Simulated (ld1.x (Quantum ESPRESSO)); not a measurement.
# An RRKJ potential for Te, from input to tests

Do these settings give a usable potential? It is generated, then checked for transferability, scattering, ghosts and hardness.

Method: ld1.x (Quantum ESPRESSO) 7.5, PBE, scalar-relativistic.

### 1 The design

The settings as typed:

```json
{
  "element": "tellurium (Te, Z = 52)",
  "type": "norm-conserving RRKJ (Kleinman–Bylander form)",
  "frozen core": "[Ar] 3d10",
  "valence charge": "24",
  "reference configuration": "4s2 4p6 4d10 5s2 5p4",
  "partial waves": "4p (bound): rc 1.10 bohr; 4d (bound): rc 0.85 bohr; 4s (bound): rc 1.10 bohr",
  "occupied shells without a wave": "5p, 5s",
  "local potential": "the s channel",
  "core correction": "Bessel-smoothed model core inside 0.80 bohr"
}
```

### 2 Generation

Te.in

```
 &input
   title='Te', zed=52., rel=1, dft='PBE', iswitch=3,
   config='[Kr] 4d10 5s2 5p4',
   nld=3, rlderiv=1.20, eminld=-14.0, emaxld=5.0, deld=0.04
 /
 &inputp
   pseudotype=2, tm=.false., rho0=0.005, lloc=0,
   nlcc=.true., new_core_ps=.true., rcore=0.80,
   file_pseudopw='Te.UPF', file_wfcaegen='ae.wfc', file_wfcncgen='nc.wfc', file_beta='beta', file_chi='chi'
 /
3
4P  2  1   6.00   0.00  1.10  1.10  0.0
4D  3  2  10.00   0.00  0.85  0.85  0.0
4S  1  0   2.00   0.00  1.10  1.10  0.0
 &test
   configts(1)='4s2 4p6 4d10 5s2 5p4'
 /
```

The run is started by

```bash
$ ld1.x < Te.in > Te.out
```

The output, Te.out (without the banner and most projector matrices):

```text
     Program LD1 v.7.5
     --------------------------- All-electron run ----------------------------

     Te
     scalar relativistic calculation

     atomic number is 52.00
     dft =PBE   lsd =0 sic =0 latt =0  beta=0.20 tr2=1.0E-14
     Exchange-correlation= PBE
                           (   1   4   3   4   0   0   0)
     mesh =1245 r(mesh) =  99.36066 a.u. xmin = -7.00 dx = 0.01250
     1 Ry =  13.60569312 eV, c = 137.03599908

     n l     nl                  e(Ry)          e(Ha)          e(eV)
     1 0     1S 1( 2.00)     -2324.7109     -1162.3555    -31629.3034
     2 0     2S 1( 2.00)      -356.4935      -178.2468     -4850.3414
     2 1     2P 1( 6.00)      -320.0125      -160.0062     -4353.9918
     3 0     3S 1( 2.00)       -70.9437       -35.4718      -965.2379
     3 1     3P 1( 6.00)       -59.0864       -29.5432      -803.9118
     4 0     4S 1( 2.00)       -12.0823        -6.0411      -164.3877
     4 1     4P 1( 6.00)        -8.4089        -4.2045      -114.4091
     3 2     3D 1(10.00)       -41.1631       -20.5816      -560.0531
     4 2     4D 1(10.00)        -3.0615        -1.5307       -41.6533
     5 0     5S 1( 2.00)        -1.1104        -0.5552       -15.1083
     5 1     5P 1( 4.00)        -0.4375        -0.2188        -5.9531

     final scf error:  2.9E-15 reached in  25 iterations

     Etot =  -13588.969734 Ry,   -6794.484867 Ha, -184887.352059 eV

     Ekin =   14238.138353 Ry,    7119.069177 Ha,  193719.741078 eV
     Encl =  -32872.472217 Ry,  -16436.236108 Ha, -447252.769178 eV
     Eh   =    5396.402958 Ry,    2698.201479 Ha,   73421.802621 eV
     Exc  =    -351.038829 Ry,    -175.519414 Ha,   -4776.126579 eV

     normalization and overlap integrals

     s(1S/1S) =  1.000000  <r> =   0.0278  <r2> =    0.0010  r(max) =   0.0178
     s(2S/2S) =  1.000000  <r> =   0.1198  <r2> =    0.0169  r(max) =   0.1014
     s(2P/2P) =  1.000000  <r> =   0.1048  <r2> =    0.0134  r(max) =   0.0810
     s(3S/3S) =  1.000000  <r> =   0.3221  <r2> =    0.1186  r(max) =   0.2934
     s(3P/3P) =  1.000000  <r> =   0.3202  <r2> =    0.1189  r(max) =   0.2861
     s(4S/4S) =  1.000000  <r> =   0.7646  <r2> =    0.6608  r(max) =   0.7038
     s(4P/4P) =  1.000000  <r> =   0.8211  <r2> =    0.7688  r(max) =   0.7399
     s(3D/3D) =  1.000000  <r> =   0.2968  <r2> =    0.1043  r(max) =   0.2372
     s(4D/4D) =  1.000000  <r> =   0.9718  <r2> =    1.1108  r(max) =   0.8076
     s(5S/5S) =  1.000000  <r> =   2.0856  <r2> =    4.9430  r(max) =   1.7972
     s(5P/5P) =  1.000000  <r> =   2.6718  <r2> =    8.2888  r(max) =   2.1679

     ------------------------ End of All-electron run ------------------------

     --------------------- Generating NC pseudopotential ---------------------

      Generating local pot.: lloc=0, matching radius rcloc =   1.1000

      Computing core charge for nlcc:

       r > 0.81 : true rho core
      Core charge pseudized with two Bessel functions
      Integrated core pseudo-charge :   9.26

      Wfc   4P  rcut= 1.104  Estimated cut-off energy=      149.30 Ry
      This function has    0 nodes for 0 < r <    1.104

      Wfc   4D  rcut= 0.860  Estimated cut-off energy=      311.94 Ry
      This function has    0 nodes for 0 < r <    0.860

     ------------------- End of pseudopotential generation -------------------

     [... the all-electron block is printed once more ...]


     Computing logarithmic derivative in   1.19725
     Computing logarithmic derivative in   1.19725
     Computing the partial wave expansion
       no projector for channel:   0
     R is outside the sphere for l=    1 j= 0.00
     R is outside the sphere for l=    2 j= 0.00

     ---------------------- Testing the pseudopotential ----------------------

     Te
     scalar relativistic calculation

     atomic number is 52.00   valence charge is 24.00
     dft =PBE   lsd =0 sic =0 latt =0  beta=0.20 tr2=1.0E-14
     mesh =1245 r(mesh) =  99.36066 xmin = -7.00 dx = 0.01250

     n l     nl             e AE (Ry)        e PS (Ry)    De AE-PS (Ry)
     1 0     4S   1( 2.00)      -12.08227      -12.08228        0.00002
     2 1     4P   1( 6.00)       -8.40892       -8.40893        0.00001
     3 2     4D   1(10.00)       -3.06146       -3.06150        0.00004
     2 0     5S   1( 2.00)       -1.11044       -1.28724        0.17681  !
     3 1     5P   1( 4.00)       -0.43754       -0.47865        0.04111  !

     eps = 3.4E-15  iter = 20

     Etot =  -13588.969734 Ry,   -6794.484867 Ha, -184887.352059 eV
     Etotps =  -556.159463 Ry,    -278.079731 Ha,   -7566.934981 eV

     Ekin =     195.757960 Ry,      97.878980 Ha,    2663.422725 eV
     Encl =   -1110.813638 Ry,    -555.406819 Ha,  -15113.389473 eV
     Ehrt =     445.220147 Ry,     222.610074 Ha,    6057.528696 eV
     Ecxc =     -58.762117 Ry,     -29.381058 Ha,    -799.499330 eV
     (Ecc =     -11.926893 Ry,      -5.963446 Ha,    -162.273643 eV)
     Epseu=     -27.561815 Ry,     -13.780908 Ha,    -374.997599 eV

     ---------------------- End of pseudopotential test ----------------------
```

Wall time 1.6 s (1 thread, shared host). (Generation and the later configuration tests together.)

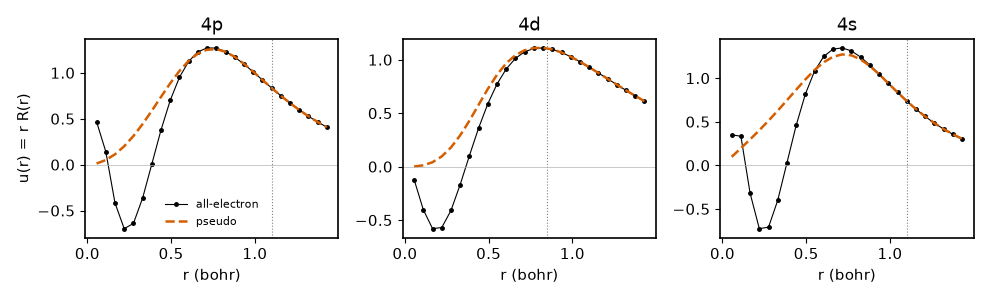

All-electron and pseudo partial waves (4p, 4d, 4s), with the matching radii dotted. The curves join 26 sampled radii, too few to resolve the innermost nodes.

(Continued in part 2 of 2.)
